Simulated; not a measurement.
Molecular dynamics, with input and output: BH$_{3}$SF$_{2}$ (part 1 of 5)

BH$_{3}$SF$_{2}$, computed with RKS revPBE-D4/def2-SVP.

It belongs to a series of runs on one base structure; here: dynamics from the highest image of the converged band. Figures and captions count atoms from 1; the log counts them from 0 in places.

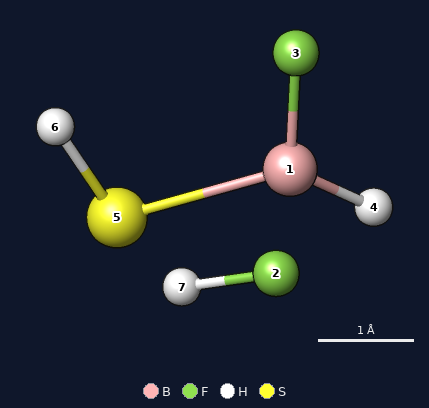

**Figure 1.** The starting structure (ball-and-stick view, seen at a tilt; atoms are numbered from 1 in the order of the input). Bond lengths as drawn: B–F 1.35 Å, B–H 1.21 Å, B–S 2.00 Å, F–H 1.13 Å and H–S 1.36 Å.

### The input
```yaml
crystal:
  periodic: [false, false, false]
  atoms:
    - { symbol: B, position_ang: [0.068884, 0.347474, 0.08276] }
    - { symbol: F, position_ang: [-0.311763, -0.358217, 1.547575] }
    - { symbol: F, position_ang: [1.346536, 0.013198, -0.18928] }
    - { symbol: H, position_ang: [-0.827666, 0.085614, -0.691224] }
    - { symbol: S, position_ang: [-0.146828, 2.162068, 0.904079] }
    - { symbol: H, position_ang: [1.163296, 2.271399, 1.268964] }
    - { symbol: H, position_ang: [-0.380562, 0.735865, 1.819128] }
basis:
  gaussian: { orbitals: def2-SVP }
hamiltonian:
  xc: revpbe
  dispersion: d4
md:
  timestep: 0.5
  n_steps: 200
  ensemble: nve
  temperature: 100.0
  initial_velocities: maxwell_boltzmann
  seed: 11130
```

Hardware: 1 thread of Arm Neoverse V1, 24 GiB of memory available, shared host.

Launched with:
```bash
dft run input.yaml --threads 1 --pin off --max-ram 2048MiB --backend cpu --events-out ev --progress --plain --runs-dir out
```

### Output
```
Engine: dft, aarch64-unknown-linux-gnu
Functional definition: revPBE
  parameter kappa = 1.245
  parameter beta = 0.06672455060314922
  exchange = pbe_x(kappa = kappa, mu = beta*pi^2/3)
  correlation = pbe_c(beta = beta)
829 factors; their error is unknown
mean field evaluation 1: about -16982.1020 eV, gradient 3.2e1 eV
mean field evaluation 2: about -16978.9549 eV, gradient 5.6e1 eV
mean field evaluation 4: about -16983.9402 eV, gradient 1.8e0 eV
mean field evaluation 8: about -16983.9034 eV, gradient 8.7e-2 eV
mean field -16983.90339114 eV, -624.1469375213 hartree, gradient 5.1e-5 eV, S^2 0.000000; 0 other end points of the search recorded, 0 dependent functions left out
the calculation of the forces begins
reference -16983.90342491 eV, -624.1469387621 hartree; 21, 21 occupied and 54, 54 virtual orbitals, 829 factors
md step     0: t =     0.00 fs  T =   100.0 K  F+E_penalty+E_count = -16984.28093818 eV  E_kin = 0.064630 eV  conserved = -16984.21630818 eV  (25 SCF iters)
these checks for a lower state are left out or cut short: starts, cluster_reference, orbital_swaps, neighbouring_geometries, increment
829 factors; their error is unknown
mean field evaluation 16: about -16983.9465 eV, gradient 7.5e-1 eV
mean field -16983.90293030 eV, -624.1469205855 hartree, gradient 1.1e-5 eV, S^2 0.000000; 0 other end points of the search recorded, 0 dependent functions left out
the calculation of the forces begins
reference -16983.90296407 eV, -624.1469218265 hartree; 21, 21 occupied and 54, 54 virtual orbitals, 829 factors
md step     1: t =     0.50 fs  T =    99.2 K  F+E_penalty+E_count = -16984.28043423 eV  E_kin = 0.064122 eV  conserved = -16984.21631235 eV  (28 SCF iters)
[... from here on the SCF iterations and repeated set-up lines of each step are left out, up to the last step ...]
md step     2: t =     1.00 fs  T =    96.8 K  F+E_penalty+E_count = -16984.27889840 eV  E_kin = 0.062587 eV  conserved = -16984.21631112 eV  (29 SCF iters)
md step     3: t =     1.50 fs  T =    93.0 K  F+E_penalty+E_count = -16984.27638040 eV  E_kin = 0.060076 eV  conserved = -16984.21630400 eV  (29 SCF iters)
md step     4: t =     2.00 fs  T =    87.8 K  F+E_penalty+E_count = -16984.27302389 eV  E_kin = 0.056733 eV  conserved = -16984.21629099 eV  (28 SCF iters)
md step     5: t =     2.50 fs  T =    81.7 K  F+E_penalty+E_count = -16984.26906395 eV  E_kin = 0.052791 eV  conserved = -16984.21627283 eV  (29 SCF iters)
md step     6: t =     3.00 fs  T =    75.1 K  F+E_penalty+E_count = -16984.26481312 eV  E_kin = 0.048562 eV  conserved = -16984.21625115 eV  (29 SCF iters)
md step     7: t =     3.50 fs  T =    68.7 K  F+E_penalty+E_count = -16984.26063380 eV  E_kin = 0.044405 eV  conserved = -16984.21622853 eV  (29 SCF iters)
md step     8: t =     4.00 fs  T =    63.0 K  F+E_penalty+E_count = -16984.25689669 eV  E_kin = 0.040688 eV  conserved = -16984.21620831 eV  (29 SCF iters)
md step     9: t =     4.50 fs  T =    58.4 K  F+E_penalty+E_count = -16984.25392841 eV  E_kin = 0.037734 eV  conserved = -16984.21619405 eV  (29 SCF iters)
md step    10: t =     5.00 fs  T =    55.3 K  F+E_penalty+E_count = -16984.25195729 eV  E_kin = 0.035769 eV  conserved = -16984.21618865 eV  (28 SCF iters)
md step    11: t =     5.50 fs  T =    54.0 K  F+E_penalty+E_count = -16984.25107049 eV  E_kin = 0.034877 eV  conserved = -16984.21619336 eV  (29 SCF iters)
md step    12: t =     6.00 fs  T =    54.1 K  F+E_penalty+E_count = -16984.25119621 eV  E_kin = 0.034989 eV  conserved = -16984.21620726 eV  (28 SCF iters)
md step    13: t =     6.50 fs  T =    55.5 K  F+E_penalty+E_count = -16984.25211887 eV  E_kin = 0.035891 eV  conserved = -16984.21622738 eV  (29 SCF iters)
md step    14: t =     7.00 fs  T =    57.7 K  F+E_penalty+E_count = -16984.25352548 eV  E_kin = 0.037276 eV  conserved = -16984.21624947 eV  (29 SCF iters)
md step    15: t =     7.50 fs  T =    60.0 K  F+E_penalty+E_count = -16984.25507088 eV  E_kin = 0.038802 eV  conserved = -16984.21626920 eV  (29 SCF iters)
md step    16: t =     8.00 fs  T =    62.1 K  F+E_penalty+E_count = -16984.25644400 eV  E_kin = 0.040161 eV  conserved = -16984.21628330 eV  (29 SCF iters)
md step    17: t =     8.50 fs  T =    63.6 K  F+E_penalty+E_count = -16984.25741894 eV  E_kin = 0.041129 eV  conserved = -16984.21629014 eV  (26 SCF iters)
md step    18: t =     9.00 fs  T =    64.4 K  F+E_penalty+E_count = -16984.25788131 eV  E_kin = 0.041592 eV  conserved = -16984.21628974 eV  (29 SCF iters)
md step    19: t =     9.50 fs  T =    64.3 K  F+E_penalty+E_count = -16984.25782885 eV  E_kin = 0.041545 eV  conserved = -16984.21628336 eV  (28 SCF iters)
md step    20: t =    10.00 fs  T =    63.6 K  F+E_penalty+E_count = -16984.25735285 eV  E_kin = 0.041080 eV  conserved = -16984.21627308 eV  (29 SCF iters)
md step    21: t =    10.50 fs  T =    62.4 K  F+E_penalty+E_count = -16984.25660827 eV  E_kin = 0.040347 eV  conserved = -16984.21626087 eV  (28 SCF iters)
md step    22: t =    11.00 fs  T =    61.2 K  F+E_penalty+E_count = -16984.25578263 eV  E_kin = 0.039534 eV  conserved = -16984.21624849 eV  (29 SCF iters)
md step    23: t =    11.50 fs  T =    60.1 K  F+E_penalty+E_count = -16984.25506856 eV  E_kin = 0.038831 eV  conserved = -16984.21623720 eV  (29 SCF iters)
md step    24: t =    12.00 fs  T =    59.4 K  F+E_penalty+E_count = -16984.25464325 eV  E_kin = 0.038415 eV  conserved = -16984.21622787 eV  (28 SCF iters)
md step    25: t =    12.50 fs  T =    59.5 K  F+E_penalty+E_count = -16984.25465419 eV  E_kin = 0.038433 eV  conserved = -16984.21622105 eV  (29 SCF iters)
md step    26: t =    13.00 fs  T =    60.3 K  F+E_penalty+E_count = -16984.25520912 eV  E_kin = 0.038992 eV  conserved = -16984.21621699 eV  (30 SCF iters)
md step    27: t =    13.50 fs  T =    62.1 K  F+E_penalty+E_count = -16984.25636873 eV  E_kin = 0.040152 eV  conserved = -16984.21621668 eV  (29 SCF iters)
md step    28: t =    14.00 fs  T =    64.9 K  F+E_penalty+E_count = -16984.25813686 eV  E_kin = 0.041916 eV  conserved = -16984.21622046 eV  (29 SCF iters)
md step    29: t =    14.50 fs  T =    68.4 K  F+E_penalty+E_count = -16984.26045235 eV  E_kin = 0.044223 eV  conserved = -16984.21622891 eV  (29 SCF iters)
md step    30: t =    15.00 fs  T =    72.6 K  F+E_penalty+E_count = -16984.26318058 eV  E_kin = 0.046938 eV  conserved = -16984.21624240 eV  (29 SCF iters)
md step    31: t =    15.50 fs  T =    77.1 K  F+E_penalty+E_count = -16984.26610951 eV  E_kin = 0.049849 eV  conserved = -16984.21626074 eV  (29 SCF iters)
md step    32: t =    16.00 fs  T =    81.5 K  F+E_penalty+E_count = -16984.26895418 eV  E_kin = 0.052671 eV  conserved = -16984.21628298 eV  (29 SCF iters)
md step    33: t =    16.50 fs  T =    85.2 K  F+E_penalty+E_count = -16984.27137440 eV  E_kin = 0.055067 eV  conserved = -16984.21630698 eV  (29 SCF iters)
md step    34: t =    17.00 fs  T =    87.7 K  F+E_penalty+E_count = -16984.27300937 eV  E_kin = 0.056680 eV  conserved = -16984.21632971 eV  (29 SCF iters)
md step    35: t =    17.50 fs  T =    88.5 K  F+E_penalty+E_count = -16984.27352916 eV  E_kin = 0.057182 eV  conserved = -16984.21634684 eV  (26 SCF iters)
md step    36: t =    18.00 fs  T =    87.2 K  F+E_penalty+E_count = -16984.27270200 eV  E_kin = 0.056348 eV  conserved = -16984.21635360 eV  (29 SCF iters)
md step    37: t =    18.50 fs  T =    83.7 K  F+E_penalty+E_count = -16984.27046706 eV  E_kin = 0.054122 eV  conserved = -16984.21634546 eV  (29 SCF iters)
md step    38: t =    19.00 fs  T =    78.4 K  F+E_penalty+E_count = -16984.26699843 eV  E_kin = 0.050678 eV  conserved = -16984.21632061 eV  (29 SCF iters)
md step    39: t =    19.50 fs  T =    71.9 K  F+E_penalty+E_count = -16984.26273361 eV  E_kin = 0.046453 eV  conserved = -16984.21628021 eV  (29 SCF iters)
md step    40: t =    20.00 fs  T =    65.2 K  F+E_penalty+E_count = -16984.25834572 eV  E_kin = 0.042115 eV  conserved = -16984.21623055 eV  (28 SCF iters)
md step    41: t =    20.50 fs  T =    59.5 K  F+E_penalty+E_count = -16984.25463989 eV  E_kin = 0.038457 eV  conserved = -16984.21618244 eV  (29 SCF iters)
md step    42: t =    21.00 fs  T =    56.1 K  F+E_penalty+E_count = -16984.25238335 eV  E_kin = 0.036235 eV  conserved = -16984.21614858 eV  (28 SCF iters)
md step    43: t =    21.50 fs  T =    55.7 K  F+E_penalty+E_count = -16984.25211037 eV  E_kin = 0.035971 eV  conserved = -16984.21613917 eV  (29 SCF iters)
md step    44: t =    22.00 fs  T =    58.5 K  F+E_penalty+E_count = -16984.25396776 eV  E_kin = 0.037810 eV  conserved = -16984.21615793 eV  (22 SCF iters)
md step    45: t =    22.50 fs  T =    64.2 K  F+E_penalty+E_count = -16984.25766239 eV  E_kin = 0.041463 eV  conserved = -16984.21619957 eV  (29 SCF iters)
md step    46: t =    23.00 fs  T =    71.6 K  F+E_penalty+E_count = -16984.26253879 eV  E_kin = 0.046286 eV  conserved = -16984.21625278 eV  (29 SCF iters)
md step    47: t =    23.50 fs  T =    79.6 K  F+E_penalty+E_count = -16984.26775613 eV  E_kin = 0.051452 eV  conserved = -16984.21630375 eV  (28 SCF iters)
md step    48: t =    24.00 fs  T =    86.9 K  F+E_penalty+E_count = -16984.27250310 eV  E_kin = 0.056162 eV  conserved = -16984.21634088 eV  (29 SCF iters)
md step    49: t =    24.50 fs  T =    92.6 K  F+E_penalty+E_count = -16984.27618079 eV  E_kin = 0.059823 eV  conserved = -16984.21635753 eV  (29 SCF iters)
md step    50: t =    25.00 fs  T =    96.2 K  F+E_penalty+E_count = -16984.27851019 eV  E_kin = 0.062158 eV  conserved = -16984.21635257 eV  (29 SCF iters)
md step    51: t =    25.50 fs  T =    97.8 K  F+E_penalty+E_count = -16984.27955470 eV  E_kin = 0.063226 eV  conserved = -16984.21632918 eV  (29 SCF iters)
md step    52: t =    26.00 fs  T =    98.1 K  F+E_penalty+E_count = -16984.27967310 eV  E_kin = 0.063380 eV  conserved = -16984.21629321 eV  (29 SCF iters)
md step    53: t =    26.50 fs  T =    97.8 K  F+E_penalty+E_count = -16984.27942840 eV  E_kin = 0.063177 eV  conserved = -16984.21625165 eV  (29 SCF iters)
md step    54: t =    27.00 fs  T =    97.9 K  F+E_penalty+E_count = -16984.27947583 eV  E_kin = 0.063264 eV  conserved = -16984.21621169 eV  (25 SCF iters)
md step    55: t =    27.50 fs  T =    99.4 K  F+E_penalty+E_count = -16984.28044609 eV  E_kin = 0.064266 eV  conserved = -16984.21618013 eV  (29 SCF iters)
md step    56: t =    28.00 fs  T =   103.2 K  F+E_penalty+E_count = -16984.28283465 eV  E_kin = 0.066671 eV  conserved = -16984.21616338 eV  (28 SCF iters)
md step    57: t =    28.50 fs  T =   109.4 K  F+E_penalty+E_count = -16984.28690217 eV  E_kin = 0.070736 eV  conserved = -16984.21616647 eV  (29 SCF iters)
md step    58: t =    29.00 fs  T =   118.2 K  F+E_penalty+E_count = -16984.29259594 eV  E_kin = 0.076403 eV  conserved = -16984.21619278 eV  (29 SCF iters)
md step    59: t =    29.50 fs  T =   128.8 K  F+E_penalty+E_count = -16984.29950252 eV  E_kin = 0.083260 eV  conserved = -16984.21624268 eV  (28 SCF iters, 3 dispersion substeps)
md step    60: t =    30.00 fs  T =   140.1 K  F+E_penalty+E_count = -16984.30685242 eV  E_kin = 0.090541 eV  conserved = -16984.21631164 eV  (29 SCF iters, 3 dispersion substeps)
md step    61: t =    30.50 fs  T =   150.4 K  F+E_penalty+E_count = -16984.31360481 eV  E_kin = 0.097217 eV  conserved = -16984.21638776 eV  (29 SCF iters, 3 dispersion substeps)
md step    62: t =    31.00 fs  T =   158.1 K  F+E_penalty+E_count = -16984.31864271 eV  E_kin = 0.102191 eV  conserved = -16984.21645139 eV  (27 SCF iters, 3 dispersion substeps)
md step    63: t =    31.50 fs  T =   161.9 K  F+E_penalty+E_count = -16984.32108554 eV  E_kin = 0.104608 eV  conserved = -16984.21647723 eV  (28 SCF iters, 3 dispersion substeps)
md step    64: t =    32.00 fs  T =   161.3 K  F+E_penalty+E_count = -16984.32066999 eV  E_kin = 0.104226 eV  conserved = -16984.21644382 eV  (27 SCF iters, 3 dispersion substeps)
md step    65: t =    32.50 fs  T =   157.4 K  F+E_penalty+E_count = -16984.31805325 eV  E_kin = 0.101705 eV  conserved = -16984.21634838 eV  (27 SCF iters, 3 dispersion substeps)
md step    66: t =    33.00 fs  T =   152.6 K  F+E_penalty+E_count = -16984.31481905 eV  E_kin = 0.098600 eV  conserved = -16984.21621929 eV  (28 SCF iters, 3 dispersion substeps)
md step    67: t =    33.50 fs  T =   149.9 K  F+E_penalty+E_count = -16984.31301646 eV  E_kin = 0.096905 eV  conserved = -16984.21611189 eV  (28 SCF iters, 3 dispersion substeps)
md step    68: t =    34.00 fs  T =   152.0 K  F+E_penalty+E_count = -16984.31431238 eV  E_kin = 0.098231 eV  conserved = -16984.21608159 eV  (28 SCF iters, 3 dispersion substeps)
md step    69: t =    34.50 fs  T =   159.4 K  F+E_penalty+E_count = -16984.31916730 eV  E_kin = 0.103019 eV  conserved = -16984.21614788 eV  (27 SCF iters, 3 dispersion substeps)
md step    70: t =    35.00 fs  T =   170.6 K  F+E_penalty+E_count = -16984.32655430 eV  E_kin = 0.110275 eV  conserved = -16984.21627941 eV  (28 SCF iters, 3 dispersion substeps)
md step    71: t =    35.50 fs  T =   182.6 K  F+E_penalty+E_count = -16984.33443234 eV  E_kin = 0.118018 eV  conserved = -16984.21641415 eV  (27 SCF iters, 3 dispersion substeps)
md step    72: t =    36.00 fs  T =   192.1 K  F+E_penalty+E_count = -16984.34068299 eV  E_kin = 0.124187 eV  conserved = -16984.21649649 eV  (26 SCF iters, 3 dispersion substeps)
md step    73: t =    36.50 fs  T =   197.2 K  F+E_penalty+E_count = -16984.34396693 eV  E_kin = 0.127464 eV  conserved = -16984.21650306 eV  (28 SCF iters, 3 dispersion substeps)
md step    74: t =    37.00 fs  T =   197.5 K  F+E_penalty+E_count = -16984.34411311 eV  E_kin = 0.127670 eV  conserved = -16984.21644265 eV  (28 SCF iters, 3 dispersion substeps)
md step    75: t =    37.50 fs  T =   194.4 K  F+E_penalty+E_count = -16984.34200640 eV  E_kin = 0.125663 eV  conserved = -16984.21634355 eV  (27 SCF iters, 3 dispersion substeps)
md step    76: t =    38.00 fs  T =   190.2 K  F+E_penalty+E_count = -16984.33916458 eV  E_kin = 0.122927 eV  conserved = -16984.21623782 eV  (28 SCF iters, 3 dispersion substeps)
md step    77: t =    38.50 fs  T =   187.3 K  F+E_penalty+E_count = -16984.33723531 eV  E_kin = 0.121083 eV  conserved = -16984.21615246 eV  (28 SCF iters, 3 dispersion substeps)
md step    78: t =    39.00 fs  T =   187.9 K  F+E_penalty+E_count = -16984.33755929 eV  E_kin = 0.121453 eV  conserved = -16984.21610659 eV  (27 SCF iters, 3 dispersion substeps)
md step    79: t =    39.50 fs  T =   193.0 K  F+E_penalty+E_count = -16984.34085671 eV  E_kin = 0.124745 eV  conserved = -16984.21611122 eV  (28 SCF iters, 3 dispersion substeps)
md step    80: t =    40.00 fs  T =   202.5 K  F+E_penalty+E_count = -16984.34704875 eV  E_kin = 0.130880 eV  conserved = -16984.21616895 eV  (28 SCF iters, 3 dispersion substeps)
md step    81: t =    40.50 fs  T =   215.0 K  F+E_penalty+E_count = -16984.35522498 eV  E_kin = 0.138953 eV  conserved = -16984.21627174 eV  (27 SCF iters, 3 dispersion substeps)
md step    82: t =    41.00 fs  T =   228.1 K  F+E_penalty+E_count = -16984.36379049 eV  E_kin = 0.147393 eV  conserved = -16984.21639732 eV  (28 SCF iters, 3 dispersion substeps)
md step    83: t =    41.50 fs  T =   238.8 K  F+E_penalty+E_count = -16984.37083951 eV  E_kin = 0.154332 eV  conserved = -16984.21650751 eV  (27 SCF iters, 3 dispersion substeps)
md step    84: t =    42.00 fs  T =   244.8 K  F+E_penalty+E_count = -16984.37476590 eV  E_kin = 0.158211 eV  conserved = -16984.21655449 eV  (28 SCF iters, 3 dispersion substeps)
md step    85: t =    42.50 fs  T =   245.2 K  F+E_penalty+E_count = -16984.37499307 eV  E_kin = 0.158492 eV  conserved = -16984.21650073 eV  (28 SCF iters, 3 dispersion substeps)
md step    86: t =    43.00 fs  T =   241.6 K  F+E_penalty+E_count = -16984.37250710 eV  E_kin = 0.156158 eV  conserved = -16984.21634947 eV  (28 SCF iters, 3 dispersion substeps)
md step    87: t =    43.50 fs  T =   237.6 K  F+E_penalty+E_count = -16984.36974807 eV  E_kin = 0.153584 eV  conserved = -16984.21616361 eV  (27 SCF iters, 3 dispersion substeps)
md step    88: t =    44.00 fs  T =   237.6 K  F+E_penalty+E_count = -16984.36961496 eV  E_kin = 0.153571 eV  conserved = -16984.21604397 eV  (28 SCF iters, 3 dispersion substeps)
md step    89: t =    44.50 fs  T =   244.3 K  F+E_penalty+E_count = -16984.37394567 eV  E_kin = 0.157881 eV  conserved = -16984.21606472 eV  (28 SCF iters, 3 dispersion substeps)
md step    90: t =    45.00 fs  T =   257.2 K  F+E_penalty+E_count = -16984.38242089 eV  E_kin = 0.166204 eV  conserved = -16984.21621656 eV  (28 SCF iters, 3 dispersion substeps)
md step    91: t =    45.50 fs  T =   272.8 K  F+E_penalty+E_count = -16984.39270743 eV  E_kin = 0.176294 eV  conserved = -16984.21641304 eV  (26 SCF iters, 3 dispersion substeps)
md step    92: t =    46.00 fs  T =   286.5 K  F+E_penalty+E_count = -16984.40174769 eV  E_kin = 0.185194 eV  conserved = -16984.21655410 eV  (28 SCF iters, 3 dispersion substeps)
md step    93: t =    46.50 fs  T =   295.1 K  F+E_penalty+E_count = -16984.40728104 eV  E_kin = 0.190695 eV  conserved = -16984.21658588 eV  (28 SCF iters, 3 dispersion substeps)
md step    94: t =    47.00 fs  T =   297.4 K  F+E_penalty+E_count = -16984.40870551 eV  E_kin = 0.192191 eV  conserved = -16984.21651483 eV  (28 SCF iters, 3 dispersion substeps)
md step    95: t =    47.50 fs  T =   295.0 K  F+E_penalty+E_count = -16984.40703216 eV  E_kin = 0.190648 eV  conserved = -16984.21638448 eV  (28 SCF iters, 3 dispersion substeps)
md step    96: t =    48.00 fs  T =   290.9 K  F+E_penalty+E_count = -16984.40424236 eV  E_kin = 0.187996 eV  conserved = -16984.21624598 eV  (28 SCF iters, 3 dispersion substeps)
md step    97: t =    48.50 fs  T =   288.3 K  F+E_penalty+E_count = -16984.40249001 eV  E_kin = 0.186350 eV  conserved = -16984.21614033 eV  (28 SCF iters, 3 dispersion substeps)
md step    98: t =    49.00 fs  T =   289.9 K  F+E_penalty+E_count = -16984.40343799 eV  E_kin = 0.187345 eV  conserved = -16984.21609306 eV  (27 SCF iters, 3 dispersion substeps)
md step    99: t =    49.50 fs  T =   296.6 K  F+E_penalty+E_count = -16984.40783189 eV  E_kin = 0.191717 eV  conserved = -16984.21611534 eV  (27 SCF iters, 3 dispersion substeps)
md step   100: t =    50.00 fs  T =   308.1 K  F+E_penalty+E_count = -16984.41531320 eV  E_kin = 0.199108 eV  conserved = -16984.21620496 eV  (28 SCF iters, 3 dispersion substeps)
md step   101: t =    50.50 fs  T =   322.0 K  F+E_penalty+E_count = -16984.42446477 eV  E_kin = 0.208121 eV  conserved = -16984.21634393 eV  (28 SCF iters, 3 dispersion substeps)
md step   102: t =    51.00 fs  T =   335.2 K  F+E_penalty+E_count = -16984.43311665 eV  E_kin = 0.216621 eV  conserved = -16984.21649588 eV  (28 SCF iters, 3 dispersion substeps)
md step   103: t =    51.50 fs  T =   344.0 K  F+E_penalty+E_count = -16984.43894738 eV  E_kin = 0.222341 eV  conserved = -16984.21660630 eV  (26 SCF iters, 3 dispersion substeps)
md step   104: t =    52.00 fs  T =   346.2 K  F+E_penalty+E_count = -16984.44034569 eV  E_kin = 0.223729 eV  conserved = -16984.21661665 eV  (27 SCF iters, 3 dispersion substeps)
md step   105: t =    52.50 fs  T =   341.6 K  F+E_penalty+E_count = -16984.43728994 eV  E_kin = 0.220793 eV  conserved = -16984.21649700 eV  (28 SCF iters, 3 dispersion substeps)
md step   106: t =    53.00 fs  T =   333.4 K  F+E_penalty+E_count = -16984.43174577 eV  E_kin = 0.215462 eV  conserved = -16984.21628353 eV  (28 SCF iters, 3 dispersion substeps)
md step   107: t =    53.50 fs  T =   326.4 K  F+E_penalty+E_count = -16984.42705140 eV  E_kin = 0.210968 eV  conserved = -16984.21608358 eV  (28 SCF iters, 3 dispersion substeps)
md step   108: t =    54.00 fs  T =   325.3 K  F+E_penalty+E_count = -16984.42627366 eV  E_kin = 0.210256 eV  conserved = -16984.21601729 eV  (28 SCF iters, 3 dispersion substeps)
md step   109: t =    54.50 fs  T =   331.6 K  F+E_penalty+E_count = -16984.43041977 eV  E_kin = 0.214291 eV  conserved = -16984.21612851 eV  (28 SCF iters, 3 dispersion substeps)
md step   110: t =    55.00 fs  T =   342.6 K  F+E_penalty+E_count = -16984.43779576 eV  E_kin = 0.221448 eV  conserved = -16984.21634790 eV  (26 SCF iters, 3 dispersion substeps)
```

Run time: the revPBE-D4/def2-SVP dynamics run behind this (7 atoms in its input) took 5.7 min on one thread of Arm Neoverse V1. The machine was shared with other jobs. The program was a development build.
